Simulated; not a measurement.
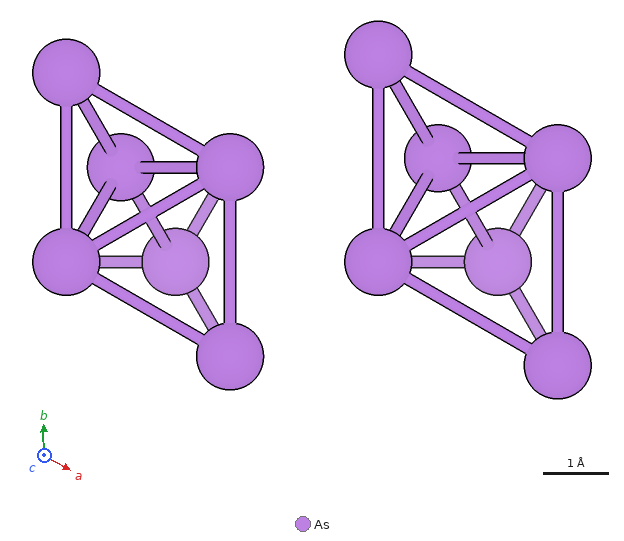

Two geometries of solid As (built on the samarium (9R)_166 type) (coarse preliminary run), drawn at one scale. One is the start of a relaxation, the other its converged end. The picture is a ball-and-stick view of the conventional cell (3 times the calculation's cell), seen along the c axis. Lengths and directions refer to the drawn axes.

Computed with DFT PBEsol, scalar-relativistic, plane waves, PAW. (plane-wave cutoff 420 eV; k-point mesh 6 × 6 × 6; occupations gaussian; smearing width 0.1 eV; no spin polarisation; cell and atoms relaxed; force threshold 0.04 eV/Å; at most 70 steps)

Question: Which of the two is the end point?

Answer: The left one is the relaxed one. Case: samarium (9R) type (R-3m, No. 166). The largest moves relative to the cell, 0.041 Å, are those of As atoms. Cell: a = b 3.205 → 2.926 Å (−8.7 %), c 23.234 → 22.203 Å (−4.4 %). Volume −20.4 %. Among the contacts that change: As–As 3.205 → 2.926 Å, As–As 3.176 → 2.923 Å, As–As 3.176 → 3.024 Å. The space group stays R-3m (No. 166). The energy falls by 255 meV per atom in 4 accepted moves (5 points after the start). Largest force component: 0.16 eV/Å at the start, 0.0071 eV/Å at the end. The pressure goes from −13.12 to −0.10 GPa. The SCF was repeated once at an unchanged geometry on a basis and grid sized afresh for the cell, which shifted the energy by 0.6 meV per atom at most. The run took roughly 19 core-seconds on a shared host.
